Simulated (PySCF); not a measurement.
C$_{6}$H$_{11}$Cl: excited-state calculation

The run: excited-state calculation of C$_{6}$H$_{11}$Cl. Method and program: TDDFT OLYP/ANO-RCC-VDZP, vertical, gas phase, core orbitals frozen in the response (PySCF 2.14.0).

The geometry comes from this level: GFN2-xTB. It belongs to a series of runs on one base structure; here: OLYP/ANO-RCC-VDZP; 25 states; damp 0.3; aux def2-universal-jkfit.

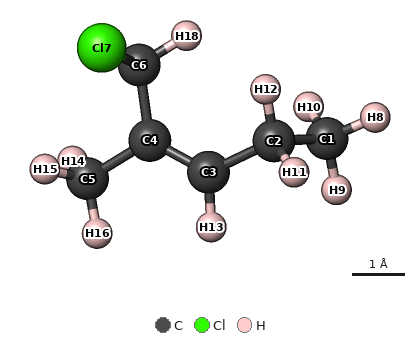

The input geometry (ball-and-stick view, seen at a tilt; atoms are numbered from 1 in the order of the input). Bond lengths as drawn: C–C 1.33 to 1.53 Å, C–Cl 1.80 Å and C–H 1.08 to 1.09 Å.

Key numbers:

- outcome: converged
- total energy: −695.056443 hartree
- HOMO: −5.75 eV
- LUMO: −1.00 eV
- dipole moment: 2.08 D
- mean polarisability: 82.57 a.u.
- lowest singlet excitation: 5.23 eV
- hardware: 1 CPU thread, shared host
- wall time: 97 s
- peak memory: 0.51 GiB

Remarks:

Settings chosen away from the usual ones: OLYP/ANO-RCC-VDZP; 25 states; damp 0.3; aux def2-universal-jkfit.

The input:
```
{"job": {"kind": "uv", "xc": "OLYP", "basis": "ANO-RCC-VDZP", "nstates": 25, "ntriplets": 2, "tda": false, "scf": {"damp": 0.3, "aux": "def2-universal-jkfit"}}, "charge": 0, "multiplicity": 1}
C     -2.386920    -0.390666     0.742431
C     -1.552311    -0.064666    -0.497700
C     -0.184463    -0.659057    -0.379937
C      0.956680    -0.027102    -0.123825
C      2.267848    -0.752028    -0.044028
C      1.062232     1.452007     0.064131
Cl     1.498173     2.237773    -1.499687
H     -3.392151     0.010941     0.641490
H     -2.456281    -1.467050     0.881610
H     -1.928410     0.039453     1.630243
H     -2.042252    -0.488379    -1.377843
H     -1.504814     1.014851    -0.635231
H     -0.156023    -1.735951    -0.488345
H      2.703897    -0.639094     0.948811
H      2.967825    -0.331417    -0.765152
H      2.143503    -1.810699    -0.252982
H      1.863565     1.706217     0.756828
H      0.131144     1.911184     0.387529
```

The first line tells a small driver script what to run in PySCF; the rest is the geometry in Å.

Launch command:
```bash
OMP_NUM_THREADS=1 python <driver script> task.json out
```

What the program printed:
```
damping 0.30 in the first 6 cycles
final grid: 138088 points
cycle   1  E = -694.9603386276  dE =  4.261e-01  |g| = 5.631e-01  |ddm| = 5.619e+00
cycle   2  E = -695.0145616493  dE = -5.422e-02  |g| = 3.896e-01  |ddm| = 1.264e+00
cycle   3  E = -695.0274813297  dE = -1.292e-02  |g| = 3.207e-01  |ddm| = 9.159e-01
cycle   4  E = -695.0224009031  dE =  5.080e-03  |g| = 3.435e-01  |ddm| = 8.638e-01
cycle   5  E = -694.9937534946  dE =  2.865e-02  |g| = 4.737e-01  |ddm| = 1.028e+00
cycle   6  E = -694.7202098411  dE =  2.735e-01  |g| = 1.067e+00  |ddm| = 1.919e+00
cycle   7  E = -693.6988841859  dE =  1.021e+00  |g| = 2.225e+00  |ddm| = 3.498e+00
cycle   8  E = -695.0440750364  dE = -1.345e+00  |g| = 2.049e-01  |ddm| = 2.259e+00
cycle   9  E = -695.0520352248  dE = -7.960e-03  |g| = 1.272e-01  |ddm| = 3.754e-01
cycle  10  E = -695.0563426582  dE = -4.307e-03  |g| = 1.894e-02  |ddm| = 1.504e-01
cycle  11  E = -695.0564191883  dE = -7.653e-05  |g| = 9.539e-03  |ddm| = 3.024e-02
cycle  12  E = -695.0564422179  dE = -2.303e-05  |g| = 1.835e-03  |ddm| = 1.125e-02
cycle  13  E = -695.0564431682  dE = -9.504e-07  |g| = 5.019e-04  |ddm| = 2.569e-03
cycle  14  E = -695.0564432353  dE = -6.702e-08  |g| = 1.436e-04  |ddm| = 6.683e-04
cycle  15  E = -695.0564432408  dE = -5.527e-09  |g| = 3.165e-05  |ddm| = 1.933e-04
cycle  16  E = -695.0564432410  dE = -2.456e-10  |g| = 9.920e-06  |ddm| = 4.736e-05
converged SCF energy = -695.0564432410

Static polarisability (au): isotropic 82.574, principal 65.009 78.718 103.996

Singlet excitations
state   eV       nm        f      main configurations
  1   5.2256    237.3   0.01798   H->L+1 0.99
  2   5.5292    224.2   0.18708   H->L 0.71, H->L+2 0.16
  3   5.8658    211.4   0.00148   H-1->L 0.90
  4   5.9096    209.8   0.00725   H-2->L 0.60, H->L+2 0.32
  5   5.9441    208.6   0.01463   H->L+3 0.56, H->L+2 0.27, H-2->L 0.10
  6   6.0547    204.8   0.06302   H->L+3 0.39, H-2->L 0.19, H->L+2 0.18
  7   6.2228    199.2   0.00073   H-1->L+1 0.96
  8   6.2792    197.5   0.00175   H-2->L+1 0.95
  9   6.5736    188.6   0.01659   H->L+4 0.95
 10   6.8318    181.5   0.00157   H-1->L+2 0.98
 11   6.8794    180.2   0.00343   H-2->L+2 0.98
 12   6.9669    178.0   0.00237   H-1->L+3 0.95
 13   7.0165    176.7   0.01189   H-2->L+3 0.89, H-3->L 0.10
 14   7.0460    176.0   0.00252   H-3->L 0.82, H-2->L+3 0.10
 15   7.0953    174.7   0.04471   H->L+5 0.51, H->L+7 0.21, H->L+6 0.12
 16   7.1779    172.7   0.00440   H-4->L 0.95
 17   7.2429    171.2   0.03685   H->L+6 0.77, H->L+7 0.20
 18   7.4241    167.0   0.01237   H-3->L+1 0.97
 19   7.5370    164.5   0.00212   H-1->L+4 0.96
 20   7.5721    163.7   0.02683   H-2->L+4 0.63, H->L+7 0.16, H-4->L+1 0.08
 21   7.5957    163.2   0.01050   H-4->L+1 0.86, H-2->L+4 0.12
 22   7.6391    162.3   0.13160   H->L+7 0.32, H-2->L+4 0.23, H->L+5 0.14
 23   7.8687    157.6   0.00104   H-1->L+5 0.94
 24   7.9536    155.9   0.01438   H-2->L+5 0.49, H-5->L 0.42
 25   7.9995    155.0   0.01810   H-5->L 0.52, H-2->L+5 0.37

Triplet excitations (Tamm-Dancoff, eV): 4.0622 5.1451
```

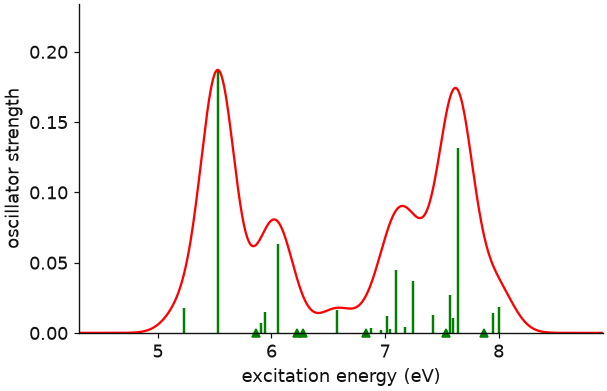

Computed excitations as sticks (degenerate states added up, dark ones marked on the axis), with a Gaussian envelope of 0.35 eV full width at half maximum, scaled to the tallest. Of the 25 states the lowest lies at 5.23 eV (f = 0.018); the strongest line is at 5.53 eV, or 224 nm (f = 0.187).

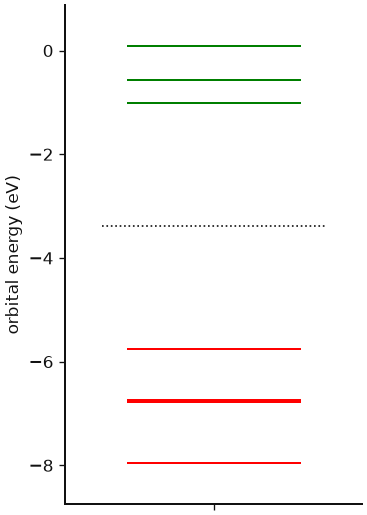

Orbital energies near the frontier; the dotted line parts filled from empty levels, and levels within 0.02 eV of each other stand side by side. Highest filled −5.75 eV, lowest empty −1.00 eV, 4.75 eV apart.

Hardware used: one thread of Arm Neoverse V1. The machine was shared with other jobs.
